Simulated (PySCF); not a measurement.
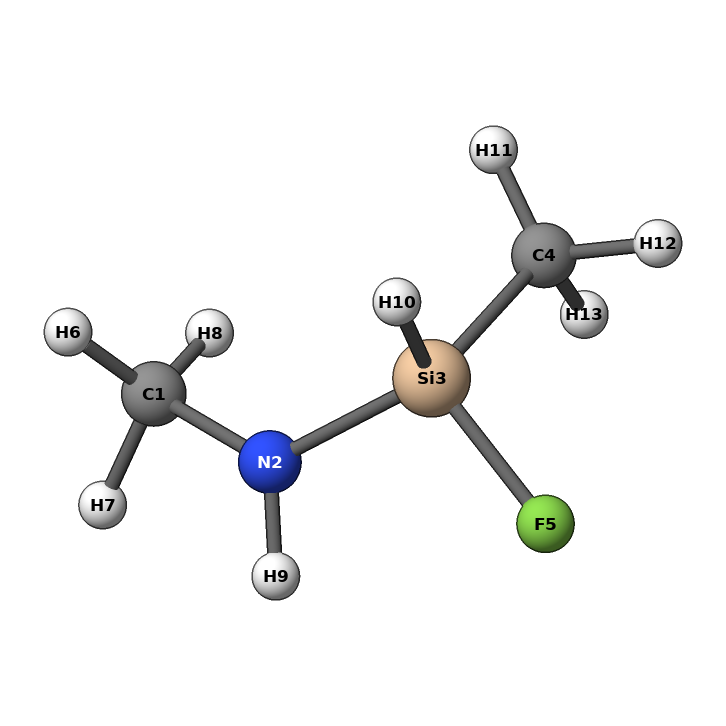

The questions are on isotropic NMR shieldings of the H atoms. Geometry: a frame of a GFN2-xTB molecular-dynamics simulation, not a minimum. Level of theory: GIAO PBE0/pcSseg-1 NMR shielding, non-relativistic, gas phase (PySCF 2.14.0).

Give the isotropic NMR shieldings of the H atoms atom by atom.

| atom | σ (ppm) |
| --- | --- |
| H6 | 28.38 |
| H7 | 27.56 |
| H8 | 29.53 |
| H9 | 32.27 |
| H10 | 25.50 |
| H11 | 32.58 |
| H12 | 31.55 |
| H13 | 29.82 |

Time and hardware: the PBE0/pcSseg-1 NMR shielding run behind this (13 atoms in its input) took 27 s of wall time on one thread (processor not recorded).
